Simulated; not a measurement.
**Run report: ZnNH₅O₂, molecular dynamics (part 3 of 5)**

The same run, continued: ZnNH₅O₂; RKS PBE0-D4/def2-SVP. It belongs to a series of runs on one base structure; here: dynamics from the highest image of the converged band.

Geometry of the input (Å):
```
Zn -0.4336  0.1009  -0.6318
O  1.4720  0.2909  0.0395
O  -1.3308  0.6165  -2.0953
H  0.8411  -0.2452  0.8975
N  -0.3616  -0.7652  1.1382
H  1.9173  1.1091  0.2796
H  -0.7573  1.0444  -2.7388
H  -0.4331  -1.7787  1.2125
H  -0.9139  -0.3727  1.8986
```

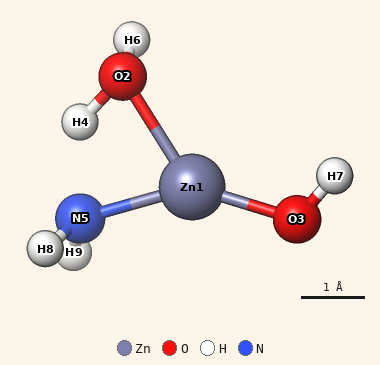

**Figure 1.** The geometry at step 44 of the log (ball-and-stick view, seen at a tilt; atoms are numbered from 1 in the order of the input).

## Trajectory as extended XYZ, continued
```
9
Properties=species:S:1:pos:R:3:forces:R:3 step=10 time_fs=5.0 energy=-54061.90133 temperature=53.5
Zn   -0.4295    0.1007   -0.6345   -0.0461  -0.0607  -0.0385
O     1.4814    0.2809    0.0487    0.0389   0.3482   0.5298
O    -1.3474    0.6143   -2.0888    0.1807   0.0969  -0.1046
H     0.8553   -0.1791    0.9440    0.0594  -0.3935  -0.6480
N    -0.3628   -0.7550    1.1277   -0.4654   0.0074   0.6616
H     1.8606    1.1253    0.3209    0.0750  -0.0198  -0.2002
H    -0.7866    1.0504   -2.7440   -0.1202  -0.1000   0.1479
H    -0.4554   -1.7670    1.2150    0.2488  -0.0654  -0.1926
H    -0.9564   -0.4090    1.8851    0.0288   0.1870  -0.1554
9
Properties=species:S:1:pos:R:3:forces:R:3 step=12 time_fs=6.0 energy=-54061.90290 temperature=55.3
Zn   -0.4286    0.1007   -0.6350   -0.0872  -0.0723  -0.0534
O     1.4833    0.2794    0.0513    0.0582   0.3584   0.4806
O    -1.3507    0.6138   -2.0874    0.2801   0.1694  -0.2066
H     0.8590   -0.1753    0.9374    0.0967  -0.3736  -0.5996
N    -0.3637   -0.7532    1.1265   -0.5774   0.0765   0.7360
H     1.8509    1.1283    0.3245    0.0932  -0.0065  -0.1860
H    -0.7912    1.0525   -2.7464   -0.2074  -0.1710   0.2545
H    -0.4537   -1.7642    1.2108    0.2359  -0.1292  -0.1855
H    -0.9667   -0.4105    1.8817    0.1080   0.1482  -0.2400
9
Properties=species:S:1:pos:R:3:forces:R:3 step=15 time_fs=7.5 energy=-54061.91843 temperature=72.3
Zn   -0.4274    0.1006   -0.6359   -0.1760  -0.0935  -0.0762
O     1.4863    0.2776    0.0558    0.1166   0.3341   0.2828
O    -1.3554    0.6132   -2.0854    0.2412   0.1217  -0.1191
H     0.8664   -0.1761    0.9172    0.1537  -0.2775  -0.4014
N    -0.3657   -0.7503    1.1256   -0.6190   0.0270   0.6400
H     1.8381    1.1328    0.3266    0.1149   0.0227  -0.1241
H    -0.8018    1.0526   -2.7456   -0.1432  -0.1193   0.1739
H    -0.4471   -1.7623    1.2012    0.1834  -0.1312  -0.1551
H    -0.9801   -0.4101    1.8724    0.1284   0.1160  -0.2208
9
Properties=species:S:1:pos:R:3:forces:R:3 step=17 time_fs=8.5 energy=-54061.93037 temperature=85.4
Zn   -0.4267    0.1005   -0.6364   -0.2485  -0.1104  -0.0876
O     1.4883    0.2766    0.0591    0.1913   0.3190   0.0794
O    -1.3583    0.6130   -2.0842    0.1189   0.0077   0.0653
H     0.8731   -0.1802    0.8986    0.1792  -0.1847  -0.1981
N    -0.3675   -0.7484    1.1256   -0.5549  -0.1074   0.4480
H     1.8309    1.1360    0.3264    0.1170   0.0288  -0.0657
H    -0.8106    1.0512   -2.7429   -0.0005  -0.0015  -0.0066
H    -0.4404   -1.7627    1.1929    0.1297  -0.0656  -0.1227
H    -0.9875   -0.4084    1.8635    0.0678   0.1141  -0.1119
9
Properties=species:S:1:pos:R:3:forces:R:3 step=20 time_fs=10.0 energy=-54061.93568 temperature=91.2
Zn   -0.4256    0.1003   -0.6373   -0.3604  -0.1385  -0.0895
O     1.4916    0.2755    0.0640    0.3676   0.3370  -0.2957
O    -1.3626    0.6125   -2.0823   -0.0439  -0.1472   0.3154
H     0.8863   -0.1892    0.8680    0.1751  -0.0398   0.1706
N    -0.3710   -0.7457    1.1261   -0.3779  -0.3475   0.0761
H     1.8222    1.1412    0.3252    0.0964  -0.0016   0.0286
H    -0.8235    1.0494   -2.7395    0.1913   0.1604  -0.2547
H    -0.4282   -1.7641    1.1783    0.0256   0.0676  -0.0543
H    -0.9978   -0.4038    1.8486   -0.0738   0.1098   0.1035
9
Properties=species:S:1:pos:R:3:forces:R:3 step=22 time_fs=11.0 energy=-54061.93053 temperature=85.6
Zn   -0.4249    0.1002   -0.6379   -0.4243  -0.1576  -0.0765
O     1.4941    0.2750    0.0670    0.5124   0.3754  -0.5579
O    -1.3655    0.6121   -2.0808   -0.0377  -0.1512   0.3284
H     0.8973   -0.1959    0.8490    0.1376   0.0406   0.4190
N    -0.3737   -0.7441    1.1266   -0.2699  -0.4382  -0.1348
H     1.8175    1.1447    0.3245    0.0735  -0.0396   0.0879
H    -0.8300    1.0499   -2.7400    0.1996   0.1697  -0.2702
H    -0.4197   -1.7644    1.1679   -0.0536   0.1243   0.0029
H    -1.0053   -0.3994    1.8396   -0.1376   0.0767   0.2013
9
Properties=species:S:1:pos:R:3:forces:R:3 step=25 time_fs=12.5 energy=-54061.91800 temperature=71.8
Zn   -0.4241    0.0999   -0.6388   -0.4842  -0.1834  -0.0335
O     1.4984    0.2747    0.0709    0.7032   0.4261  -0.8838
O    -1.3698    0.6114   -2.0783    0.1508   0.0045   0.0954
H     0.9159   -0.2051    0.8288    0.0456   0.1272   0.7027
N    -0.3780   -0.7424    1.1271   -0.2076  -0.3692  -0.2833
H     1.8118    1.1492    0.3254    0.0470  -0.0830   0.1619
H    -0.8366    1.0534   -2.7449    0.0234   0.0218  -0.0464
H    -0.4081   -1.7627    1.1525   -0.1703   0.1019   0.0943
H    -1.0190   -0.3917    1.8297   -0.1078  -0.0459   0.1927
9
Properties=species:S:1:pos:R:3:forces:R:3 step=27 time_fs=13.5 energy=-54061.91099 temperature=64.1
Zn   -0.4236    0.0997   -0.6395   -0.4940  -0.1970   0.0081
O     1.5018    0.2748    0.0729    0.7653   0.4182  -0.9979
O    -1.3726    0.6109   -2.0764    0.2986   0.1339  -0.1029
H     0.9291   -0.2098    0.8233   -0.0155   0.1735   0.7762
N    -0.3811   -0.7415    1.1271   -0.2259  -0.2076  -0.2762
H     1.8086    1.1513    0.3277    0.0444  -0.0832   0.1957
H    -0.8405    1.0561   -2.7492   -0.1209  -0.1033   0.1445
H    -0.4022   -1.7603    1.1432   -0.2350   0.0238   0.1485
H    -1.0294   -0.3870    1.8254   -0.0171  -0.1584   0.1040
9
Properties=species:S:1:pos:R:3:forces:R:3 step=30 time_fs=15.0 energy=-54061.91143 temperature=64.7
Zn   -0.4230    0.0994   -0.6404   -0.4656  -0.2108   0.0819
O     1.5077    0.2755    0.0748    0.7189   0.3205  -0.9442
O    -1.3764    0.6103   -2.0739    0.3839   0.2142  -0.2302
H     0.9484   -0.2135    0.8288   -0.0696   0.2487   0.6576
N    -0.3860   -0.7405    1.1269   -0.2508   0.0547  -0.2099
H     1.8047    1.1529    0.3348    0.0632  -0.0433   0.2111
H    -0.8487    1.0583   -2.7526   -0.2024  -0.1793   0.2623
H    -0.3977   -1.7566    1.1321   -0.2967  -0.1059   0.2040
H    -1.0451   -0.3830    1.8206    0.1190  -0.2988  -0.0326
9
Properties=species:S:1:pos:R:3:forces:R:3 step=32 time_fs=16.0 energy=-54061.92035 temperature=74.4
Zn   -0.4227    0.0991   -0.6410   -0.4258  -0.2164   0.1339
O     1.5122    0.2761    0.0753    0.6130   0.2266  -0.7592
O    -1.3787    0.6101   -2.0723    0.3164   0.1579  -0.1479
H     0.9605   -0.2132    0.8405   -0.0781   0.2988   0.4397
N    -0.3895   -0.7398    1.1266   -0.2137   0.1441  -0.1891
H     1.8028    1.1535    0.3421    0.0813  -0.0134   0.1907
H    -0.8564    1.0577   -2.7520   -0.1317  -0.1217   0.1756
H    -0.3982   -1.7552    1.1271   -0.3094  -0.1422   0.2186
H    -1.0544   -0.3837    1.8172    0.1481  -0.3337  -0.0625
9
Properties=species:S:1:pos:R:3:forces:R:3 step=35 time_fs=17.5 energy=-54061.93534 temperature=90.9
Zn   -0.4223    0.0986   -0.6419   -0.3551  -0.2228   0.2105
O     1.5197    0.2774    0.0752    0.4169   0.1268  -0.3330
O    -1.3818    0.6099   -2.0701    0.1063  -0.0270   0.1299
H     0.9773   -0.2072    0.8650   -0.0697   0.3388   0.0001
N    -0.3949   -0.7385    1.1258   -0.0624   0.0840  -0.2286
H     1.8014    1.1540    0.3562    0.0996  -0.0059   0.1101
H    -0.8699    1.0550   -2.7484    0.0841   0.0641  -0.1073
H    -0.4045   -1.7555    1.1234   -0.2847  -0.0803   0.2054
H    -1.0657   -0.3907    1.8111    0.0650  -0.2777   0.0130
9
Properties=species:S:1:pos:R:3:forces:R:3 step=37 time_fs=18.5 energy=-54061.93999 temperature=96.0
Zn   -0.4221    0.0983   -0.6424   -0.3123  -0.2283   0.2587
O     1.5249    0.2783    0.0749    0.2994   0.1161  -0.0164
O    -1.3837    0.6098   -2.0686   -0.0035  -0.1240   0.2743
H     0.9876   -0.1992    0.8819   -0.0593   0.3231  -0.2966
N    -0.3987   -0.7376    1.1252    0.0593  -0.0412  -0.2746
H     1.8016    1.1543    0.3671    0.1038  -0.0281   0.0304
H    -0.8783    1.0537   -2.7470    0.1961   0.1620  -0.2569
H    -0.4121   -1.7568    1.1234   -0.2415   0.0089   0.1747
H    -1.0724   -0.3987    1.8071   -0.0420  -0.1884   0.1064
9
Properties=species:S:1:pos:R:3:forces:R:3 step=40 time_fs=20.0 energy=-54061.94170 temperature=98.0
Zn   -0.4220    0.0977   -0.6431   -0.2723  -0.2425   0.3246
O     1.5332    0.2799    0.0745    0.1707   0.1666   0.3910
O    -1.3866    0.6094   -2.0660    0.0201  -0.0943   0.2196
H     1.0021   -0.1816    0.9013   -0.0388   0.2284  -0.6391
N    -0.4042   -0.7363    1.1238    0.1481  -0.2041  -0.2757
H     1.8039    1.1542    0.3836    0.1098  -0.0623  -0.0985
H    -0.8873    1.0546   -2.7493    0.1713   0.1361  -0.2158
H    -0.4276   -1.7582    1.1264   -0.1473   0.1161   0.1025
H    -1.0834   -0.4139    1.8032   -0.1616  -0.0439   0.1913
9
Properties=species:S:1:pos:R:3:forces:R:3 step=42 time_fs=21.0 energy=-54061.94314 temperature=99.6
Zn   -0.4219    0.0972   -0.6436   -0.2692  -0.2570   0.3627
O     1.5388    0.2810    0.0745    0.1210   0.2177   0.5589
O    -1.3886    0.6091   -2.0640    0.1432   0.0283   0.0229
H     1.0113   -0.1670    0.9070   -0.0241   0.1242  -0.7512
N    -0.4077   -0.7356    1.1226    0.0906  -0.2286  -0.1890
H     1.8067    1.1534    0.3936    0.1227  -0.0563  -0.1701
H    -0.8912    1.0569   -2.7535    0.0456   0.0181  -0.0323
H    -0.4399   -1.7580    1.1298   -0.0747   0.1257   0.0428
H    -1.0926   -0.4247    1.8027   -0.1549   0.0278   0.1554
9
Properties=species:S:1:pos:R:3:forces:R:3 step=44 time_fs=22.0 energy=-54061.94551 temperature=102.2
Zn   -0.4219    0.0967   -0.6440   -0.2882  -0.2755   0.3946
O     1.5445    0.2823    0.0748    0.1070   0.2717   0.6059
O    -1.3904    0.6088   -2.0621    0.2749   0.1612  -0.1897
H     1.0202   -0.1513    0.9057   -0.0188  -0.0062  -0.7412
N    -0.4112   -0.7351    1.1213   -0.0541  -0.1810  -0.0420
H     1.8107    1.1522    0.4020    0.1451  -0.0175  -0.2185
H    -0.8947    1.0594   -2.7580   -0.0874  -0.1083   0.1652
H    -0.4529   -1.7566    1.1335   -0.0031   0.0798  -0.0204
H    -1.1031   -0.4352    1.8037   -0.0754   0.0759   0.0461
9
Properties=species:S:1:pos:R:3:forces:R:3 step=47 time_fs=23.5 energy=-54061.94952 temperature=106.6
Zn   -0.4220    0.0959   -0.6444   -0.3531  -0.3073   0.4295
O     1.5532    0.2846    0.0759    0.1810   0.3772   0.4095
O    -1.3929    0.6086   -2.0595    0.3541   0.2464  -0.3286
H     1.0332   -0.1282    0.8909   -0.0666  -0.2416  -0.4655
N    -0.4165   -0.7345    1.1193   -0.3232  -0.0585   0.1891
H     1.8194    1.1501    0.4107    0.1857   0.0757  -0.2442
H    -0.9016    1.0610   -2.7615   -0.1620  -0.1820   0.2818
H    -0.4722   -1.7533    1.1386    0.0900  -0.0424  -0.1107
H    -1.1199   -0.4496    1.8056    0.0941   0.1324  -0.1609
9
Properties=species:S:1:pos:R:3:forces:R:3 step=49 time_fs=24.5 energy=-54061.94981 temperature=106.9
Zn   -0.4220    0.0953   -0.6447   -0.4087  -0.3267   0.4439
O     1.5592    0.2863    0.0770    0.3042   0.4834   0.1150
O    -1.3943    0.6086   -2.0579    0.2958   0.1930  -0.2463
H     1.0411   -0.1154    0.8750   -0.1555  -0.4113  -0.1247
N    -0.4203   -0.7341    1.1182   -0.4492  -0.0132   0.2759
H     1.8273    1.1495    0.4136    0.2023   0.1245  -0.2369
H    -0.9081    1.0599   -2.7606   -0.0960  -0.1209   0.1869
H    -0.4841   -1.7515    1.1408    0.1385  -0.1081  -0.1616
H    -1.1303   -0.4577    1.8052    0.1685   0.1793  -0.2523
9
Properties=species:S:1:pos:R:3:forces:R:3 step=52 time_fs=26.0 energy=-54061.94405 temperature=100.6
Zn   -0.4223    0.0944   -0.6449   -0.4771  -0.3422   0.4532
O     1.5684    0.2896    0.0787    0.5245   0.6606  -0.3940
O    -1.3960    0.6089   -2.0559    0.1092   0.0124   0.0368
H     1.0498   -0.1040    0.8503   -0.3236  -0.6067   0.4388
N    -0.4266   -0.7336    1.1168   -0.4643  -0.0687   0.2395
H     1.8428    1.1508    0.4137    0.1869   0.1232  -0.2033
H    -0.9191    1.0566   -2.7566    0.1032   0.0686  -0.1106
H    -0.4994   -1.7506    1.1410    0.1894  -0.1176  -0.2142
H    -1.1428   -0.4664    1.8001    0.1518   0.2704  -0.2461
9
Properties=species:S:1:pos:R:3:forces:R:3 step=54 time_fs=27.0 energy=-54061.94346 temperature=100.1
Zn   -0.4226    0.0937   -0.6449   -0.4928  -0.3374   0.4519
O     1.5750    0.2922    0.0795    0.5780   0.7035  -0.5937
O    -1.3971    0.6091   -2.0545    0.0112  -0.0814   0.1824
H     1.0520   -0.1034    0.8382   -0.3619  -0.6172   0.6575
N    -0.4312   -0.7334    1.1161   -0.3574  -0.1739   0.1160
H     1.8554    1.1532    0.4113    0.1469   0.0727  -0.1688
H    -0.9255    1.0550   -2.7548    0.2051   0.1657  -0.2634
H    -0.5075   -1.7515    1.1387    0.2069  -0.0641  -0.2274
H    -1.1493   -0.4691    1.7938    0.0640   0.3320  -0.1545
9
Properties=species:S:1:pos:R:3:forces:R:3 step=57 time_fs=28.5 energy=-54061.95936 temperature=117.5
Zn   -0.4231    0.0925   -0.6449   -0.4560  -0.3036   0.4409
O     1.5854    0.2969    0.0802    0.3645   0.5186  -0.4988
O    -1.3987    0.6092   -2.0522    0.0313  -0.0500   0.1227
H     1.0491   -0.1131    0.8317   -0.1908  -0.3768   0.5544
N    -0.4386   -0.7332    1.1151   -0.1060  -0.3307  -0.1232
H     1.8768    1.1579    0.4049    0.0648  -0.0213  -0.0964
H    -0.9314    1.0554   -2.7568    0.1787   0.1350  -0.2128
H    -0.5158   -1.7537    1.1312    0.2004   0.0455  -0.2063
H    -1.1582   -0.4671    1.7819   -0.0868   0.3833   0.0196
9
Properties=species:S:1:pos:R:3:forces:R:3 step=59 time_fs=29.5 energy=-54061.97158 temperature=130.8
Zn   -0.4235    0.0917   -0.6448   -0.3989  -0.2674   0.4295
O     1.5927    0.3005    0.0802    0.0727   0.2513  -0.2603
O    -1.3998    0.6093   -2.0506    0.1376   0.0685  -0.0764
H     1.0447   -0.1244    0.8341    0.0208  -0.1027   0.2866
N    -0.4435   -0.7334    1.1144    0.0468  -0.3620  -0.2465
H     1.8919    1.1608    0.3993    0.0152  -0.0585  -0.0359
H    -0.9332    1.0574   -2.7607    0.0618   0.0149  -0.0191
H    -0.5189   -1.7548    1.1237    0.1699   0.0928  -0.1648
H    -1.1650   -0.4613    1.7739   -0.1260   0.3631   0.0869
9
Properties=species:S:1:pos:R:3:forces:R:3 step=62 time_fs=31.0 energy=-54061.97224 temperature=131.6
Zn   -0.4243    0.0903   -0.6445   -0.2996  -0.2074   0.4110
O     1.6036    0.3060    0.0800   -0.3799  -0.1997   0.0884
O    -1.4011    0.6095   -2.0483    0.2846   0.2352  -0.3595
H     1.0390   -0.1423    0.8421    0.3050   0.3026  -0.1269
N    -0.4510   -0.7341    1.1129    0.1686  -0.2323  -0.3105
H     1.9148    1.1643    0.3905   -0.0326  -0.0565   0.0606
H    -0.9352    1.0602   -2.7663   -0.1012  -0.1550   0.2576
H    -0.5207   -1.7547    1.1097    0.0875   0.0803  -0.0722
H    -1.1772   -0.4462    1.7634   -0.0324   0.2326   0.0515
9
Properties=species:S:1:pos:R:3:forces:R:3 step=64 time_fs=32.0 energy=-54061.96326 temperature=121.8
Zn   -0.4249    0.0894   -0.6443   -0.2474  -0.1732   0.3997
O     1.6106    0.3096    0.0799   -0.6033  -0.4424   0.2312
O    -1.4019    0.6098   -2.0470    0.3003   0.2587  -0.4051
H     1.0385   -0.1512    0.8464    0.4231   0.5019  -0.3131
N    -0.4558   -0.7348    1.1117    0.1887  -0.0509  -0.2957
H     1.9298    1.1659    0.3852   -0.0499  -0.0356   0.1171
H    -0.9374    1.0605   -2.7674   -0.1218  -0.1798   0.3004
H    -0.5208   -1.7537    1.0993    0.0166   0.0242  -0.0008
H    -1.1859   -0.4332    1.7571    0.0937   0.0972  -0.0338
9
Properties=species:S:1:pos:R:3:forces:R:3 step=67 time_fs=33.5 energy=-54061.95112 temperature=108.5
Zn   -0.4258    0.0880   -0.6438   -0.2156  -0.1437   0.3879
O     1.6205    0.3145    0.0800   -0.7565  -0.6242   0.2900
O    -1.4026    0.6106   -2.0455    0.1807   0.1370  -0.2125
H     1.0454   -0.1552    0.8472    0.4956   0.6527  -0.4152
N    -0.4627   -0.7358    1.1095    0.2160   0.2351  -0.2892
H     1.9512    1.1677    0.3796   -0.0715  -0.0252   0.1714
H    -0.9427    1.0579   -2.7640    0.0032  -0.0566   0.1043
H    -0.5208   -1.7520    1.0840   -0.0920  -0.0668   0.1022
H    -1.1969   -0.4124    1.7468    0.2401  -0.1083  -0.1389
9
Properties=species:S:1:pos:R:3:forces:R:3 step=69 time_fs=34.5 energy=-54061.94983 temperature=107.1
Zn   -0.4264    0.0870   -0.6434   -0.2284  -0.1418   0.3851
O     1.6265    0.3173    0.0803   -0.7218  -0.5985   0.2230
O    -1.4030    0.6112   -2.0447    0.0598   0.0080  -0.0014
H     1.0558   -0.1503    0.8428    0.4763   0.6425  -0.3565
N    -0.4672   -0.7363    1.1078    0.2788   0.3519  -0.3425
H     1.9647    1.1686    0.3777   -0.0891  -0.0456   0.1821
H    -0.9464    1.0554   -2.7602    0.1344   0.0761  -0.1105
H    -0.5218   -1.7515    1.0749   -0.1535  -0.0875   0.1604
H    -1.2015   -0.3996    1.7385    0.2435  -0.2051  -0.1398
9
Properties=species:S:1:pos:R:3:forces:R:3 step=72 time_fs=36.0 energy=-54061.95778 temperature=115.7
Zn   -0.4275    0.0855   -0.6427   -0.2830  -0.1628   0.3891
O     1.6347    0.3208    0.0810   -0.4512  -0.3408  -0.0757
O    -1.4035    0.6121   -2.0435   -0.0248  -0.0897   0.1641
H     1.0797   -0.1318    0.8305    0.3043   0.4325  -0.0434
N    -0.4735   -0.7366    1.1048    0.4564   0.3538  -0.5136
H     1.9833    1.1690    0.3783   -0.1104  -0.0914   0.1633
H    -0.9493    1.0531   -2.7570    0.2369   0.1835  -0.2866
H    -0.5261   -1.7522    1.0642   -0.2157  -0.0316   0.2233
H    -1.2045   -0.3841    1.7236    0.0874  -0.2535  -0.0206
9
Properties=species:S:1:pos:R:3:forces:R:3 step=74 time_fs=37.0 energy=-54061.96148 temperature=119.7
Zn   -0.4282    0.0845   -0.6421   -0.3254  -0.1854   0.3945
O     1.6398    0.3229    0.0814   -0.1458  -0.0593  -0.4160
O    -1.4038    0.6126   -2.0425    0.0392  -0.0316   0.0738
H     1.0995   -0.1140    0.8213    0.0697   0.1622   0.3168
N    -0.4773   -0.7365    1.1024    0.5943   0.2732  -0.6412
H     1.9944    1.1682    0.3806   -0.1070  -0.0993   0.1334
H    -0.9485    1.0537   -2.7579    0.1826   0.1334  -0.2064
H    -0.5314   -1.7531    1.0596   -0.2336   0.0380   0.2452
H    -1.2052   -0.3767    1.7133   -0.0739  -0.2313   0.0999
9
Properties=species:S:1:pos:R:3:forces:R:3 step=77 time_fs=38.5 energy=-54061.95292 temperature=110.4
Zn   -0.4294    0.0829   -0.6412   -0.3656  -0.2125   0.3945
O     1.6474    0.3260    0.0815    0.3056   0.3429  -0.9396
O    -1.4042    0.6135   -2.0411    0.2413   0.1650  -0.2435
H     1.1296   -0.0854    0.8145   -0.3521  -0.3020   0.8731
N    -0.4823   -0.7361    1.0978    0.7120   0.1642  -0.7181
H     2.0092    1.1654    0.3863   -0.0588  -0.0386   0.0714
H    -0.9446    1.0565   -2.7624   -0.0100  -0.0522   0.0960
H    -0.5437   -1.7537    1.0572   -0.2252   0.1113   0.2436
H    -1.2080   -0.3697    1.7000   -0.2472  -0.1781   0.2227
```

Run time: the PBE0-D4/def2-SVP dynamics run behind this (9 atoms in its input) needed 8.9 min on 2 threads of Intel Xeon at 2.7 GHz, with a peak memory of 0.23 GiB. Command: `dft run input.yaml --threads 2 --pin off --max-ram 3072MiB --backend cpu --events-out ev --progress --plain --runs-dir out`. The host was shared with other jobs. The program was a development build.
